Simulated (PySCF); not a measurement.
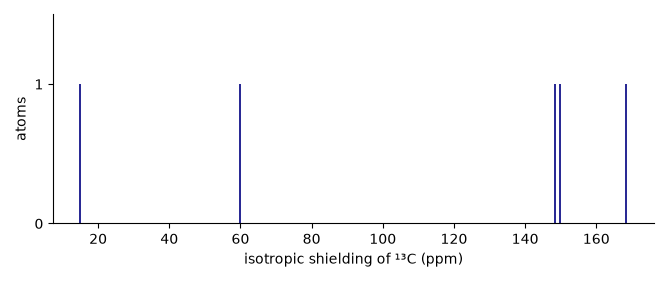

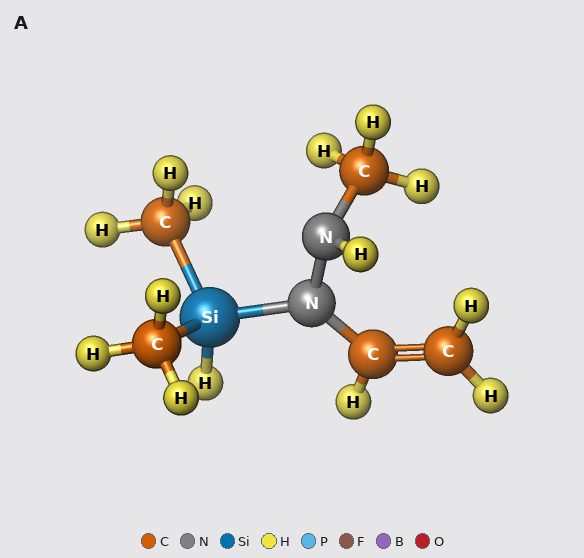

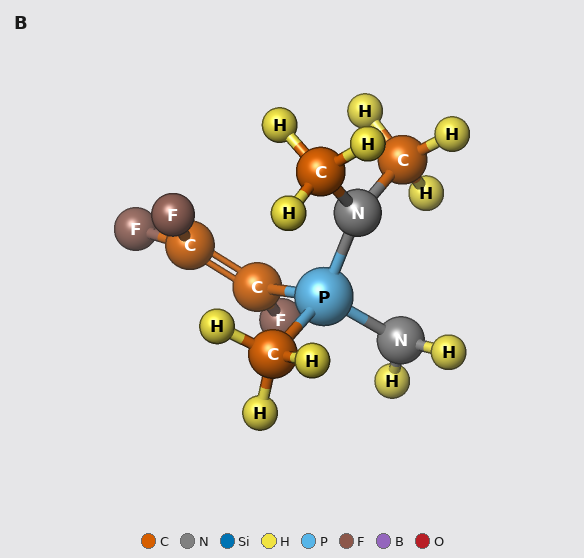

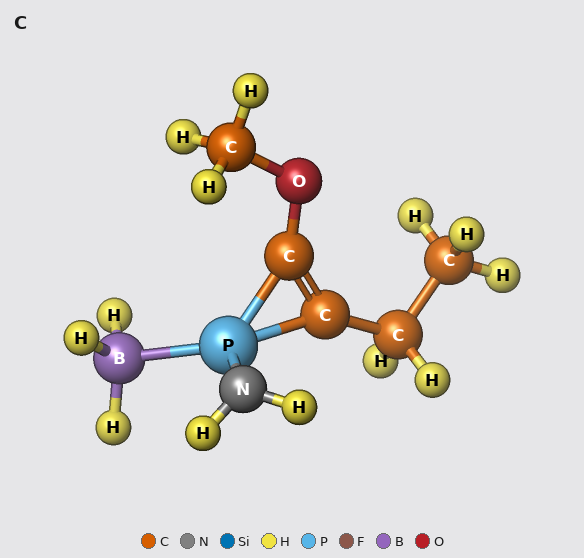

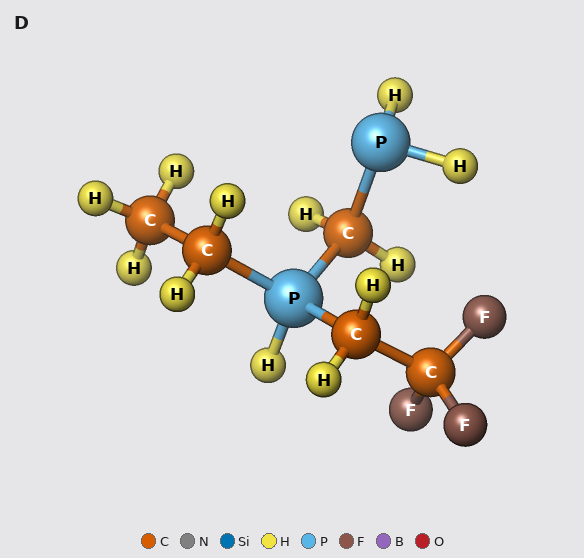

The sticks are computed shieldings of one of the molecules, for one fixed geometry (GFN2-xTB) with near-equal lines merged to their mean. Low shielding means a high chemical shift. Method: GIAO PBE0/pcSseg-1 NMR shielding, non-relativistic, gas phase (PySCF 2.14.0).

> Match the spectrum to a structure.

B, `CN(C)[P@+](C)(N)C(F)=C(F)F`. Its 5 C atoms give lines at 15.0, 59.7, 148.4, 149.7, 168.4 ppm.

The geometry is semi-empirical. Around B, P, Si such bond lengths and angles can be off by a tenth of an ångström or more and by several degrees, and values that hang on the shape move with them.

Run times: 4 timed runs behind this (PBE0/pcSseg-1 NMR shielding; inputs of 22 atoms) needed 1.9 to 2.8 min of wall time each, on one thread (processor not recorded).
